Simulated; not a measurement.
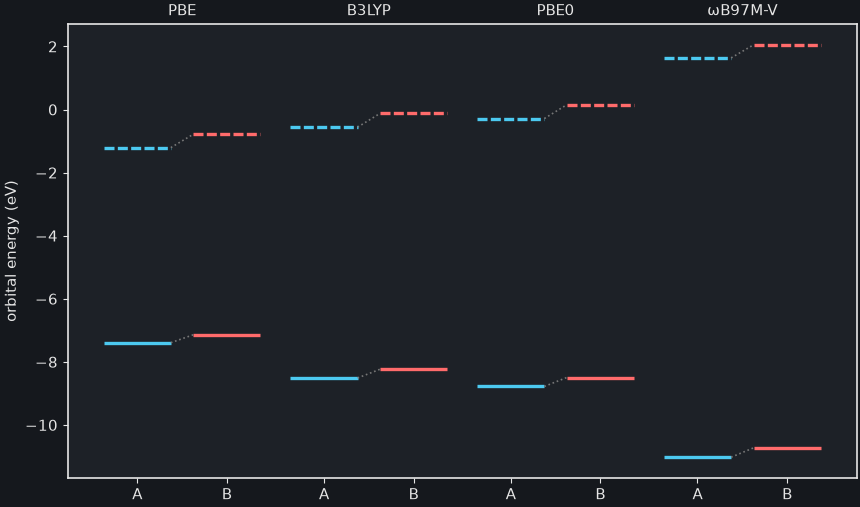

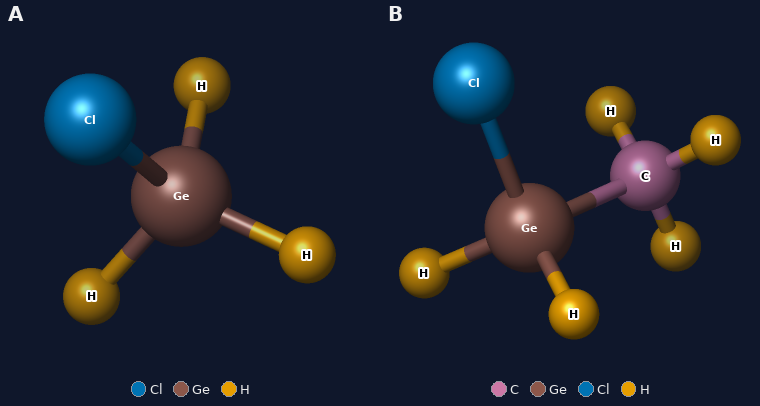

One change: A, GeH₃Cl (SMILES [Cl][GeH3]), becomes B, CH₅ClGe (SMILES [CH3][GeH2][Cl]). H on Ge is replaced by CH₃. HOMO (solid) and LUMO (dashed) computed in def2-TZVPP at PBE0-D4/def2-TZVP geometries, both minima by their frequencies, gas phase. Empty levels above zero depend strongly on the basis.

What does the change do to HOMO and LUMO?

PBE: the HOMO rises by 0.25 eV, the LUMO rises by 0.42 eV, and the separation goes from 6.18 to 6.36 eV. B3LYP: the HOMO rises by 0.28 eV, the LUMO rises by 0.44 eV, and the separation goes from 7.95 to 8.11 eV. PBE0: the HOMO rises by 0.28 eV, the LUMO rises by 0.44 eV, and the separation goes from 8.49 to 8.65 eV. ωB97M-V: the HOMO rises by 0.30 eV, the LUMO rises by 0.41 eV, and the separation goes from 12.66 to 12.78 eV.

Do the functionals agree on the effect?

They agree on the direction for both levels; the HOMO shift lies between 0.25 and 0.30 eV and the LUMO shift between 0.41 and 0.44 eV, while the separations themselves differ by up to 6.5 eV between functionals.
